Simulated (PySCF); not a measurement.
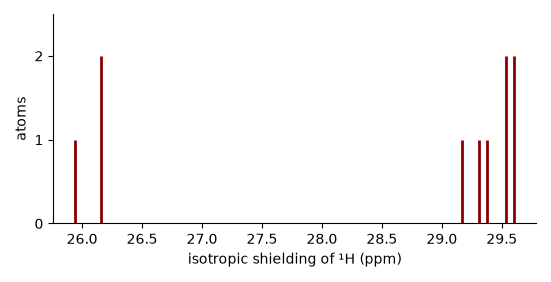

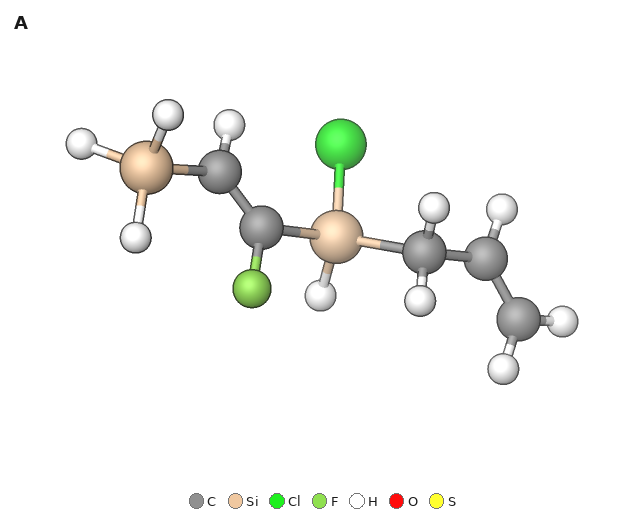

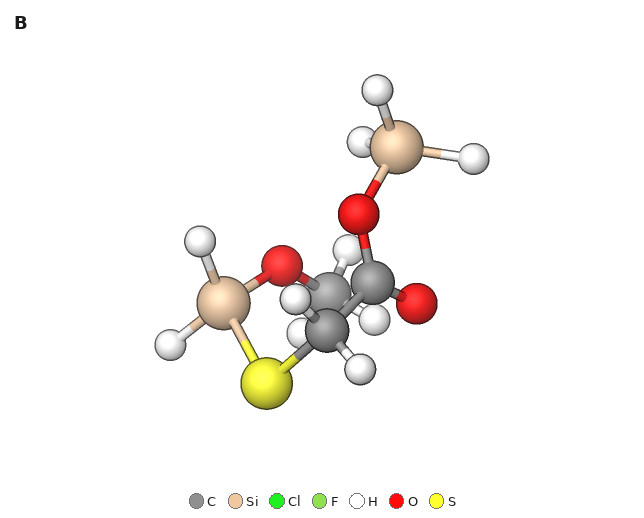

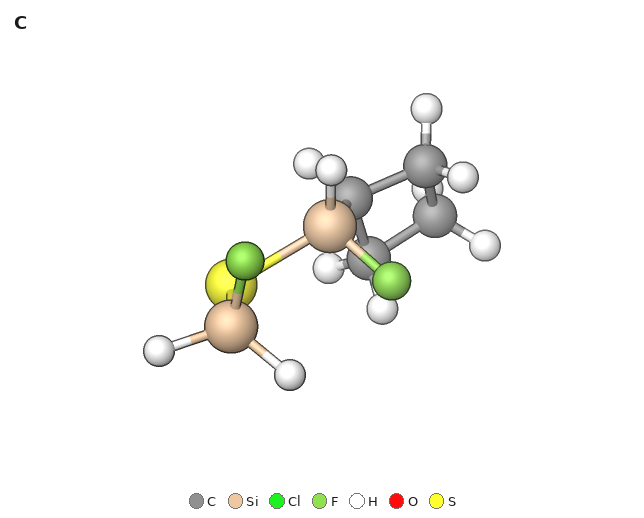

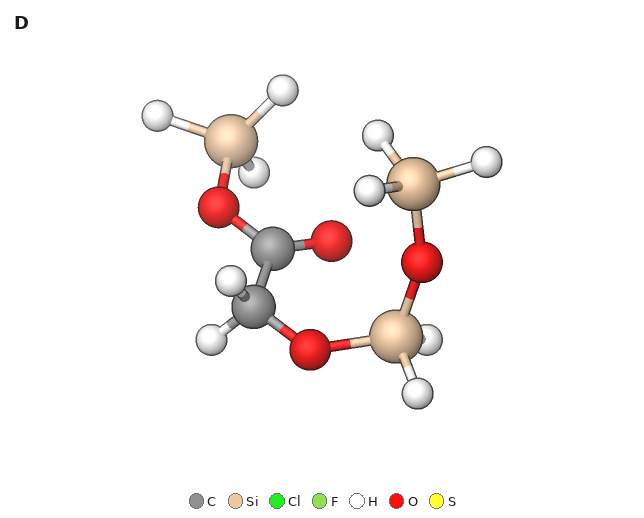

The sticks are computed shieldings of one of the molecules, for one fixed geometry (GFN2-xTB) with near-equal lines merged to their mean. Low shielding means a high chemical shift. Method: GIAO PBE0/pcSseg-1 NMR shielding, non-relativistic, gas phase (PySCF 2.14.0).

> Which molecule gives this pattern?

C, `F[SiH2]S[Si@@H](F)C1CCC1`. Its 10 H atoms give lines at 25.94, 26.16 (2 atoms), 29.17, 29.31, 29.37, 29.53 (2 atoms), 29.60 (2 atoms) ppm.

The geometry is semi-empirical. Around Si such bond lengths and angles can be off by a tenth of an ångström or more and by several degrees, and values that hang on the shape move with them.

Timing: 4 timed runs behind this (PBE0/pcSseg-1 NMR shielding; inputs of 19 atoms) took 2 to 2.9 min of wall time each, on one thread of Intel Xeon at 2.5 GHz. The hosts were shared, so the times are rough.
